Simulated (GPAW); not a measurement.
# Screening of a field by In2Te2 monolayer

Wanted: the out-of-plane polarisability of In2Te2 monolayer.

Main program and level: GPAW 26.7.0; GPAW, PAW setups; layer in a repeated cell with vacuum, relaxation of atoms and in-plane cell, in the first sound run; inputs show where later runs differ.

### Step 1. The starting structure

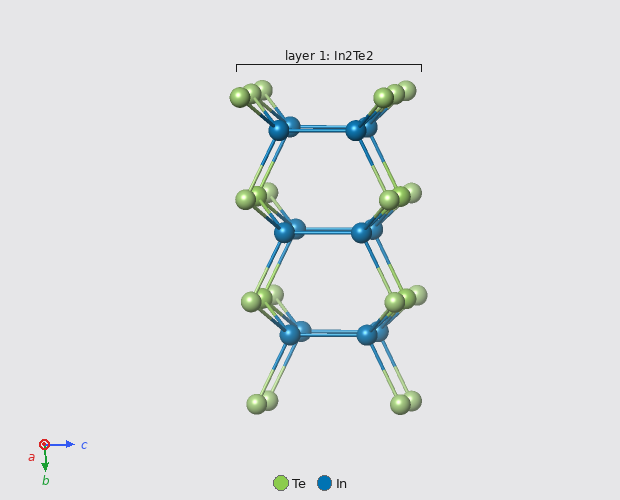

The cell as given, from the side, with the c axis across the page (tellurium green, indium blue). 1×2×1 cells are drawn. Some periodic images of atoms are drawn too.

The cell holds 4 atoms: 2 Te and 2 In. Its edges and angles: a = 4.415 Å, b = 4.415 Å, c = 21.299 Å, α = 90.0°, β = 90.0°, γ = 120.0°. Vacuum lies along c.

### Step 2. Relaxation

The atoms are relaxed first, since the surface dipole, and with it the work function, follows the positions of the outer layers.

The input, run.py:

```python
import json
import numpy as np
from ase import Atoms
from ase.filters import FrechetCellFilter
from ase.optimize import BFGS
from gpaw import GPAW, PW

slab = Atoms(
    ['Te', 'In', 'In', 'Te'],
    positions=[
        [-0.00000, 2.54889, 8.00000],
        [0.00000, 0.00000, 9.22967],
        [0.00000, 0.00000, 12.06967],
        [-0.00000, 2.54889, 13.29933]],
    cell=[[4.4148, 0.0, 0.0], [-2.2074, 3.82333, 0.0], [0.0, 0.0, 21.2993]],
    pbc=[True, True, True])

slab.calc = GPAW(mode=PW(600), xc='PBE', kpts={'size': (9, 9, 1), 'gamma': True},
                 occupations={'name': 'fermi-dirac', 'width': 0.05}, nbands='160%',
                 convergence={'density': 1e-05}, maxiter=200,
                 symmetry={'tolerance': 1e-3}, txt='slab.txt')
result = {}
# The in-plane cell is free; stress needs a cell that repeats along all three vectors
path = []
opt = BFGS(FrechetCellFilter(slab, mask=[1, 1, 0, 0, 0, 1]), maxstep=0.2)
opt.attach(lambda: path.append((slab.get_potential_energy(), slab.positions.tolist(), slab.get_forces().tolist())))
result['relaxed'] = bool(opt.run(fmax=0.02, steps=45))
result['path'] = path
result['cell'] = slab.cell.tolist()
print('in-plane lattice', slab.cell.cellpar().round(4)[[0, 1, 5]])
energy = slab.get_potential_energy()
fermi = slab.calc.get_fermi_level()
v = slab.calc.get_electrostatic_potential().mean((0, 1)) - fermi
n = slab.calc.get_pseudo_density().mean((0, 1))
L = slab.cell[2, 2]
z = np.arange(len(v)) * L / len(v)
low, high = slab.positions[:, 2].min(), slab.positions[:, 2].max()
below, above = np.interp([low - 5.8, high + 5.8], z, v)
slopes = [np.interp(x, z, np.gradient(v, z)) for x in (low - 5.8, high + 5.8)]
eps = np.array([[slab.calc.get_eigenvalues(k, s) for k in range(len(slab.calc.get_ibz_k_points()))]
                for s in range(slab.calc.get_number_of_spins())]) - fermi
top, bottom = eps[eps < 0].max(), eps[eps > 0].min()
dipole = slab.get_dipole_moment()[2]
print(f'energy {energy:.4f} eV, Fermi level {fermi:.4f} eV, dipole {dipole:.5f} e A')
print(f'potential 5.8 A off the faces, from the Fermi level: lower {below:.4f} eV, upper {above:.4f} eV')
print(f'slope of the potential there: lower {slopes[0]:.5f}, upper {slopes[1]:.5f} eV/A')
print(f'nearest levels on the mesh: {top:.4f} and {bottom:.4f} eV')
print('magnetic moment', round(slab.get_magnetic_moment(), 3))
result.update(energy=energy, fermi=fermi, dipole=dipole, below=below, above=above, slopes=slopes, edges=[top, bottom],
              z=z.tolist(), v=v.tolist(), n=n.tolist(), positions=slab.positions.tolist(),
              forces=slab.get_forces(apply_constraint=False).tolist(), moments=slab.get_magnetic_moments().tolist())
json.dump(result, open('result.json', 'w'))
```

Run with:

```sh
> OMP_NUM_THREADS=1 OPENBLAS_NUM_THREADS=1 python run.py
```

Output:

```text
Step          Energy          fmax
BFGS:    0      -13.272230        0.700777
BFGS:    1      -13.296826        0.527101
BFGS:    2      -13.333263        0.178919
BFGS:    3      -13.335015        0.173733
BFGS:    4      -13.357545        0.111813
BFGS:    5      -13.358075        0.094095
BFGS:    6      -13.358630        0.070474
BFGS:    7      -13.359426        0.081272
BFGS:    8      -13.360150        0.057582
BFGS:    9      -13.360424        0.017347
in-plane lattice [  4.3659   4.3659 120.    ]
energy -13.3604 eV, Fermi level -0.9233 eV, dipole -0.00010 e A
potential 5.8 A off the faces, from the Fermi level: lower 4.6764 eV, upper 4.6753 eV
slope of the potential there: lower 0.00031, upper 0.00023 eV/A
nearest levels on the mesh: -0.7463 and 0.6367 eV
magnetic moment 0.0
```

Run time: 11 min. Hardware: 1 thread of Arm Neoverse V2, shared host; peak memory 0.5 GiB.

This step gave:

* dipole along the normal: -9.90e-5 e·Å
* levels nearest the Fermi level on the mesh: -0.7463, 0.6367 eV from the Fermi level

The electrostatic potential energy of an electron (without an applied field's), less the Fermi level, planar mean oscillates, so the rows of the table below give means over windows of 1 Å about each position, cut where the curve ends. Its maxima inside the range that stand out by 2 % of the span (Å: eV): 8.6: -6.21, 10.6: 2.47, 12.7: -6.21. Its minima: 7.9: -13.0, 9.2: -10.7, 12.1: -10.7, 13.4: -13.0.

Table of electrostatic potential energy of an electron (without an applied field's), less the Fermi level, planar mean by z; means over each step:

| z (Å) | electrostatic potential energy of an electron (without an applied field's), less the Fermi level, planar mean (eV) |
| --- | --- |
| 0 | 4.68 |
| 1 | 4.68 |
| 2 | 4.68 |
| 3 | 4.68 |
| 4 | 4.68 |
| 5 | 4.65 |
| 6 | 4.32 |
| 7 | -0.279 |
| 8 | -10.4 |
| 9 | -8.55 |
| 10 | -1.34 |
| 11 | 1.04 |
| 12 | -8.25 |
| 13 | -9.15 |
| 14 | -4.37 |
| 15 | 3.87 |
| 16 | 4.62 |
| 17 | 4.67 |
| 18 | 4.67 |
| 19 | 4.68 |
| 20 | 4.68 |
| 21 | 4.68 |

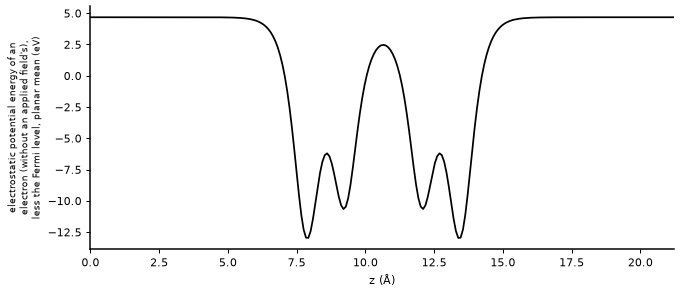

Electrostatic potential energy of an electron (without an applied field's), less the Fermi level, planar mean against z.

The pseudo valence density, planar mean oscillates, so the rows of the table below give means over windows of 1.87 Å about each position, cut where the curve ends. Its maxima inside the range that stand out by 2 % of the span (Å: e/Å³): 7.3: 0.204, 9.2: 0.849, 12.1: 0.849, 14.0: 0.204. Its minima: 7.8: 0.0898, 10.7: 0.0667, 13.5: 0.0898.

The pseudo valence density, planar mean by z; means over each step:

| z (Å) | pseudo valence density, planar mean (e/Å³) |
| --- | --- |
| 2.81 | 4.4e-6 |
| 4.68 | 7.4e-4 |
| 6.54 | 0.0766 |
| 8.42 | 0.368 |
| 10.29 | 0.196 |
| 12.16 | 0.456 |
| 14.03 | 0.129 |
| 15.90 | 0.00560 |
| 17.77 | 3.3e-5 |

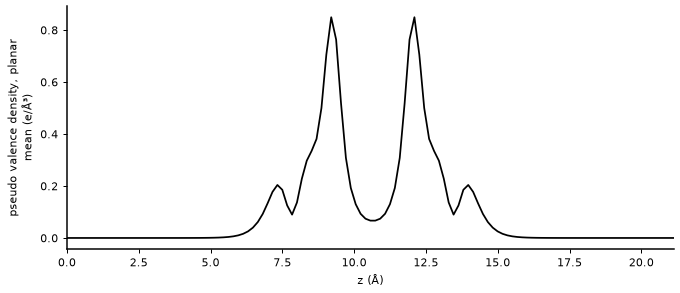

Pseudo valence density, planar mean against z.

The relaxation lowered the energy of the cell by 0.0882 eV (energies extrapolated to zero smearing; the optimiser's log prints free energies). The largest force left on a free atom is 0.017 eV/Å.

### Step 3. The slab's potential

The work function is the vacuum plateau of the electrostatic potential less the Fermi level; a dipole layer lets the two faces have plateaus of their own.

This step: GPAW, PAW setups; slab in vacuum (GPAW 26.7.0).

The cell differs from the one that the last finished run ended in (c 21.299 → 21.585 Å).

run.py: that of step 2 with these lines changed.

```diff
@@ -3,4 +3,2 @@
 from ase import Atoms
-from ase.filters import FrechetCellFilter
-from ase.optimize import BFGS
 from gpaw import GPAW, PW
@@ -10,22 +8,15 @@
     positions=[
-        [-0.00000, 2.54889, 8.00000],
-        [0.00000, 0.00000, 9.22967],
-        [0.00000, 0.00000, 12.06967],
-        [-0.00000, 2.54889, 13.29933]],
-    cell=[[4.4148, 0.0, 0.0], [-2.2074, 3.82333, 0.0], [0.0, 0.0, 21.2993]],
-    pbc=[True, True, True])
+        [-0.00000, 2.52067, 8.00000],
+        [-0.00000, 0.00000, 9.38422],
+        [0.00000, 0.00000, 12.20074],
+        [0.00000, 2.52067, 13.58494]],
+    cell=[[4.36592, -0.0, 0.0], [-2.18296, 3.781, 0.0], [0.0, 0.0, 21.5849]],
+    pbc=[True, True, False])
 
-slab.calc = GPAW(mode=PW(600), xc='PBE', kpts={'size': (9, 9, 1), 'gamma': True},
+slab.calc = GPAW(mode=PW(400), xc='PBE', kpts={'size': (9, 9, 1), 'gamma': True},
                  occupations={'name': 'fermi-dirac', 'width': 0.05}, nbands='160%',
                  convergence={'density': 1e-05}, maxiter=200,
+                 poissonsolver={'dipolelayer': 'xy'},
                  symmetry={'tolerance': 1e-3}, txt='slab.txt')
 result = {}
-# The in-plane cell is free; stress needs a cell that repeats along all three vectors
-path = []
-opt = BFGS(FrechetCellFilter(slab, mask=[1, 1, 0, 0, 0, 1]), maxstep=0.2)
-opt.attach(lambda: path.append((slab.get_potential_energy(), slab.positions.tolist(), slab.get_forces().tolist())))
-result['relaxed'] = bool(opt.run(fmax=0.02, steps=45))
-result['path'] = path
-result['cell'] = slab.cell.tolist()
-print('in-plane lattice', slab.cell.cellpar().round(4)[[0, 1, 5]])
 energy = slab.get_potential_energy()
```

Output:

```text
energy -13.0526 eV, Fermi level -0.9736 eV, dipole 0.00009 e A
potential 5.8 A off the faces, from the Fermi level: lower 4.6814 eV, upper 4.6732 eV
slope of the potential there: lower 0.00001, upper -0.00001 eV/A
nearest levels on the mesh: -0.7442 and 0.6346 eV
magnetic moment 0.0
```

Wall time 46 s (1 thread); peak memory 0.25 GiB.

This step gave:

| Quantity | Value |
| --- | --- |
| dipole along the normal | 9.21e-5 e·Å |
| levels nearest the Fermi level on the mesh | -0.7442, 0.6346 eV from the Fermi level |
| upper work function | 4.673 eV |
| lower work function | 4.681 eV |
| upper ionisation energy | 5.417 eV |

The electrostatic potential energy of an electron (without an applied field's), less the Fermi level, planar mean oscillates, so the rows of the table below give means over windows of 2 Å about each position, cut where the curve ends. Its maxima inside the range that stand out by 2 % of the span (Å: eV): 8.7: -6.20, 10.8: 2.47, 12.8: -6.21. Its minima: 8.0: -13.0, 9.4: -10.6, 12.2: -10.6, 13.6: -13.0.

The electrostatic potential energy of an electron (without an applied field's), less the Fermi level, planar mean by z; means over each step:

| z (Å) | electrostatic potential energy of an electron (without an applied field's), less the Fermi level, planar mean (eV) |
| --- | --- |
| 0 | 4.68 |
| 2 | 4.68 |
| 4 | 4.68 |
| 6 | 4.18 |
| 8 | -7.04 |
| 10 | -3.32 |
| 12 | -5.21 |
| 14 | -5.02 |
| 16 | 4.51 |
| 18 | 4.67 |
| 20 | 4.67 |

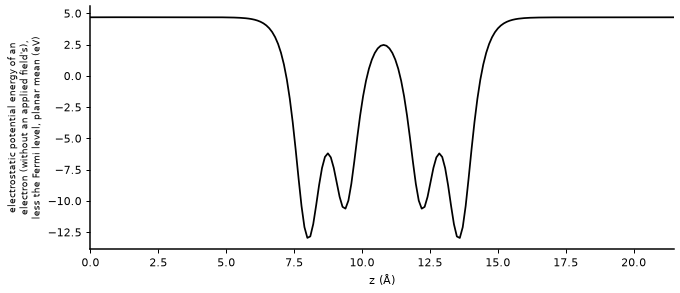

Electrostatic potential energy of an electron (without an applied field's), less the Fermi level, planar mean against z.

The pseudo valence density, planar mean oscillates, so the rows of the table below give means over windows of 1.73 Å about each position, cut where the curve ends. Its maxima inside the range that stand out by 2 % of the span (Å: e/Å³): 7.6: 0.202, 9.3: 0.818, 12.3: 0.818, 14.0: 0.201. Its minima: 8.0: 0.0899, 10.8: 0.0659, 13.6: 0.0899.

The pseudo valence density, planar mean by z; means over each step:

| z (Å) | pseudo valence density, planar mean (e/Å³) |
| --- | --- |
| 2.59 | 1.7e-6 |
| 4.32 | 1.7e-4 |
| 6.05 | 0.0194 |
| 7.78 | 0.176 |
| 9.51 | 0.452 |
| 11.24 | 0.211 |
| 12.97 | 0.378 |
| 14.70 | 0.0931 |
| 16.43 | 0.00168 |
| 18.16 | 1.5e-5 |

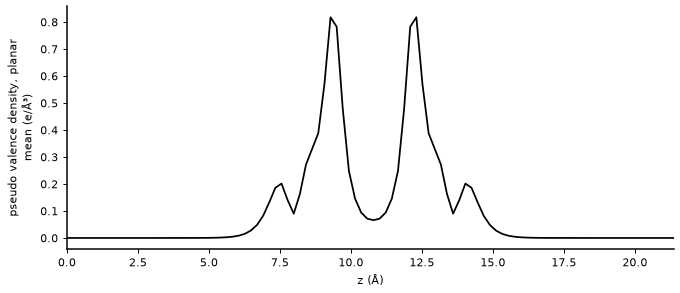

Pseudo valence density, planar mean, plotted against z.

The layer is gapped, so the Fermi level lies somewhere inside the gap, set by smearing and numerics, and these work functions are no property of the material; the band edges below the vacuum level are. The potential is flat to 6.1e-6 eV/Å where it is read, so the vacuum is wide enough.

### Step 4. Field on

A uniform field along the normal polarises the slab; the atoms stay fixed, so this is the electronic response alone.

run.py: that of step 3 with these lines changed.

```diff
@@ -4,2 +4,3 @@
 from gpaw import GPAW, PW
+from gpaw.external import ConstantElectricField
 
@@ -19,2 +20,3 @@
                  poissonsolver={'dipolelayer': 'xy'},
+                 external=ConstantElectricField(-0.2, [0, 0, 1]),
                  symmetry={'tolerance': 1e-3}, txt='slab.txt')
```

Output:

```text
energy -13.0670 eV, Fermi level -0.9763 eV, dipole -0.14385 e A
potential 5.8 A off the faces, from the Fermi level: lower 3.8933 eV, upper 5.4701 eV
slope of the potential there: lower 0.00001, upper 0.00001 eV/A
nearest levels on the mesh: -0.7441 and 0.6345 eV
magnetic moment 0.0
```

Wall time 2.6 min (1 thread); peak memory 0.41 GiB.

This step gave:

```yaml
dipole_along_the_normal: -0.1439 e·Å
levels_nearest_the_fermi_level_on_the_mesh: -0.7441, 0.6345 eV from the Fermi level
potential_below_the_slab_the_applied_field_s_own_ramp_left_out: 3.893 eV from the Fermi level
potential_above_the_slab_the_applied_field_s_own_ramp_left_out: 5.470 eV from the Fermi level
```

The electrostatic potential energy of an electron (without an applied field's), less the Fermi level, planar mean oscillates, so the rows of the table below give means over windows of 1 Å about each position, cut where the curve ends. Its maxima inside the range that stand out by 2 % of the span (Å: eV): 8.7: -6.59, 10.8: 2.47, 12.8: -5.82, 20.9: 5.47. Its minima: 8.0: -13.5, 9.4: -10.9, 12.2: -10.4, 13.6: -12.4.

Table of electrostatic potential energy of an electron (without an applied field's), less the Fermi level, planar mean by z; means over each step:

| z (Å) | electrostatic potential energy of an electron (without an applied field's), less the Fermi level, planar mean (eV) |
| --- | --- |
| 0 | 4.19 |
| 1 | 3.89 |
| 2 | 3.89 |
| 3 | 3.89 |
| 4 | 3.89 |
| 5 | 3.88 |
| 6 | 3.67 |
| 7 | 0.435 |
| 8 | -10.7 |
| 9 | -8.62 |
| 10 | -3.07 |
| 11 | 1.64 |
| 12 | -7.16 |
| 13 | -8.04 |
| 14 | -5.85 |
| 15 | 4.21 |
| 16 | 5.38 |
| 17 | 5.46 |
| 18 | 5.47 |
| 19 | 5.47 |
| 20 | 5.47 |
| 21 | 5.39 |

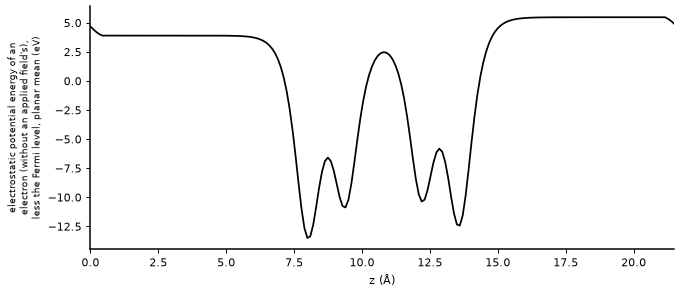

Electrostatic potential energy of an electron (without an applied field's), less the Fermi level, planar mean against z.

The dipole is now -0.144 e Å, against 9.2e-5 in the run without a field.

### Step 5. In a field

run.py: that of step 4 with these lines changed.

```diff
@@ -20,3 +20,3 @@
                  poissonsolver={'dipolelayer': 'xy'},
-                 external=ConstantElectricField(-0.2, [0, 0, 1]),
+                 external=ConstantElectricField(-0.1, [0, 0, 1]),
                  symmetry={'tolerance': 1e-3}, txt='slab.txt')
```

Output:

```text
energy -13.0562 eV, Fermi level -0.9743 eV, dipole -0.07191 e A
potential 5.8 A off the faces, from the Fermi level: lower 4.2843 eV, upper 5.0725 eV
slope of the potential there: lower 0.00001, upper 0.00000 eV/A
nearest levels on the mesh: -0.7442 and 0.6346 eV
magnetic moment 0.0
```

It took 2.6 min on 1 thread; peak memory 0.41 GiB.

This step gave:

```
dipole along the normal                                         : -0.07191 e·Å
levels nearest the Fermi level on the mesh                      : -0.7442, 0.6346 eV from the Fermi level
potential below the slab, the applied field's own ramp left out : 4.284 eV from the Fermi level
potential above the slab, the applied field's own ramp left out : 5.073 eV from the Fermi level
```

The electrostatic potential energy of an electron (without an applied field's), less the Fermi level, planar mean oscillates, so the rows of the table below give means over windows of 2 Å about each position, cut where the curve ends. Its maxima inside the range that stand out by 2 % of the span (Å: eV): 8.7: -6.40, 10.8: 2.47, 12.8: -6.01. Its minima: 8.0: -13.2, 9.4: -10.8, 12.2: -10.5, 13.6: -12.7.

Table of electrostatic potential energy of an electron (without an applied field's), less the Fermi level, planar mean by z; means over each step:

| z (Å) | electrostatic potential energy of an electron (without an applied field's), less the Fermi level, planar mean (eV) |
| --- | --- |
| 0 | 4.36 |
| 2 | 4.28 |
| 4 | 4.28 |
| 6 | 3.79 |
| 8 | -7.31 |
| 10 | -3.39 |
| 12 | -5.10 |
| 14 | -4.72 |
| 16 | 4.90 |
| 18 | 5.07 |
| 20 | 5.07 |

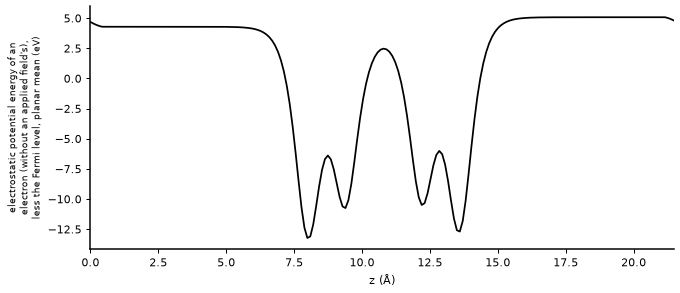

Electrostatic potential energy of an electron (without an applied field's), less the Fermi level, planar mean against z.

The dipole is now -0.0719 e Å, against 9.2e-5 in the run without a field.

### Step 6. In a field

run.py: that of step 5 with these lines changed.

```diff
@@ -20,3 +20,3 @@
                  poissonsolver={'dipolelayer': 'xy'},
-                 external=ConstantElectricField(-0.1, [0, 0, 1]),
+                 external=ConstantElectricField(-0.05, [0, 0, 1]),
                  symmetry={'tolerance': 1e-3}, txt='slab.txt')
```

Output:

```text
energy -13.0535 eV, Fermi level -0.9738 eV, dipole -0.03595 e A
potential 5.8 A off the faces, from the Fermi level: lower 4.4805 eV, upper 4.8746 eV
slope of the potential there: lower 0.00000, upper 0.00000 eV/A
nearest levels on the mesh: -0.7442 and 0.6346 eV
magnetic moment 0.0
```

It took 2.7 min on 1 thread; peak memory 0.41 GiB.

The electrostatic potential energy of an electron (without an applied field's), less the Fermi level, planar mean oscillates, so the rows of the table below give means over windows of 2 Å about each position, cut where the curve ends. Its maxima inside the range that stand out by 2 % of the span (Å: eV): 8.7: -6.30, 10.8: 2.47, 12.8: -6.11. Its minima: 8.0: -13.1, 9.4: -10.7, 12.2: -10.6, 13.6: -12.8.

The electrostatic potential energy of an electron (without an applied field's), less the Fermi level, planar mean by z; means over each step:

| z (Å) | electrostatic potential energy of an electron (without an applied field's), less the Fermi level, planar mean (eV) |
| --- | --- |
| 0 | 4.52 |
| 2 | 4.48 |
| 4 | 4.48 |
| 6 | 3.98 |
| 8 | -7.17 |
| 10 | -3.36 |
| 12 | -5.15 |
| 14 | -4.87 |
| 16 | 4.71 |
| 18 | 4.87 |
| 20 | 4.87 |

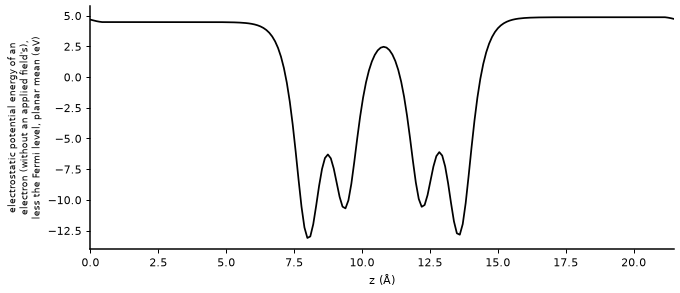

Electrostatic potential energy of an electron (without an applied field's), less the Fermi level, planar mean, plotted against z.

### Step 7. Field on

run.py: that of step 6 with these lines changed.

```diff
@@ -20,3 +20,3 @@
                  poissonsolver={'dipolelayer': 'xy'},
-                 external=ConstantElectricField(-0.05, [0, 0, 1]),
+                 external=ConstantElectricField(0.05, [0, 0, 1]),
                  symmetry={'tolerance': 1e-3}, txt='slab.txt')
```

Output:

```text
energy -13.0535 eV, Fermi level -0.9738 eV, dipole 0.03596 e A
potential 5.8 A off the faces, from the Fermi level: lower 4.8747 eV, upper 4.4805 eV
slope of the potential there: lower -0.00000, upper -0.00000 eV/A
nearest levels on the mesh: -0.7442 and 0.6346 eV
magnetic moment 0.0
```

Elapsed: 2.7 min, on 1 thread; peak memory 0.41 GiB.

### Step 8. In a field

run.py: that of step 7 with these lines changed.

```diff
@@ -20,3 +20,3 @@
                  poissonsolver={'dipolelayer': 'xy'},
-                 external=ConstantElectricField(0.05, [0, 0, 1]),
+                 external=ConstantElectricField(0.1, [0, 0, 1]),
                  symmetry={'tolerance': 1e-3}, txt='slab.txt')
```

Output:

```text
energy -13.0562 eV, Fermi level -0.9743 eV, dipole 0.07191 e A
potential 5.8 A off the faces, from the Fermi level: lower 5.0725 eV, upper 4.2842 eV
slope of the potential there: lower -0.00000, upper -0.00001 eV/A
nearest levels on the mesh: -0.7442 and 0.6346 eV
magnetic moment 0.0
```

The job ended after 2.5 min (1 thread; peak memory 0.41 GiB).

The electrostatic potential energy of an electron (without an applied field's), less the Fermi level, planar mean oscillates, so the rows of the table below give means over windows of 1 Å about each position, cut where the curve ends. Its maxima inside the range that stand out by 2 % of the span (Å: eV): 2.5: 5.07, 8.7: -6.01, 10.8: 2.47, 12.8: -6.40. Its minima: 8.0: -12.7, 9.4: -10.5, 12.2: -10.8, 13.6: -13.2.

Table of electrostatic potential energy of an electron (without an applied field's), less the Fermi level, planar mean by z; means over each step:

| z (Å) | electrostatic potential energy of an electron (without an applied field's), less the Fermi level, planar mean (eV) |
| --- | --- |
| 0 | 4.92 |
| 1 | 5.07 |
| 2 | 5.07 |
| 3 | 5.07 |
| 4 | 5.07 |
| 5 | 5.06 |
| 6 | 4.82 |
| 7 | 1.47 |
| 8 | -9.95 |
| 9 | -8.12 |
| 10 | -2.86 |
| 11 | 1.59 |
| 12 | -7.49 |
| 13 | -8.67 |
| 14 | -6.76 |
| 15 | 3.11 |
| 16 | 4.21 |
| 17 | 4.28 |
| 18 | 4.28 |
| 19 | 4.28 |
| 20 | 4.28 |
| 21 | 4.32 |

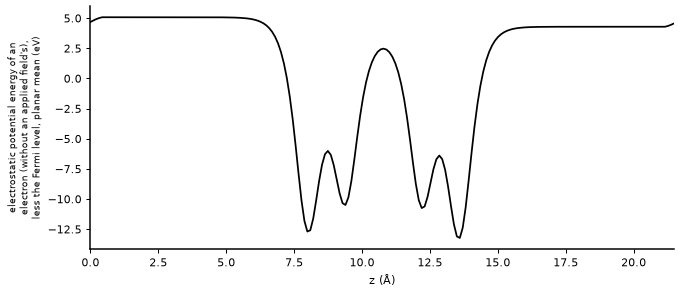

Electrostatic potential energy of an electron (without an applied field's), less the Fermi level, planar mean against z.

The dipole is now 0.0719 e Å, against 9.2e-5 in the run without a field.

(Part 1 of 2 ends here.)

[Logs are printed without paths, hosts, clocks, repeated set-up lines and the standing remarks that a program may print on its own settings, such as how far it seeks lower states.]

[Hosts, paths, dates, database ids (printed as entryN), source tags and the programs' standing remarks are cut or masked in the printed files.]
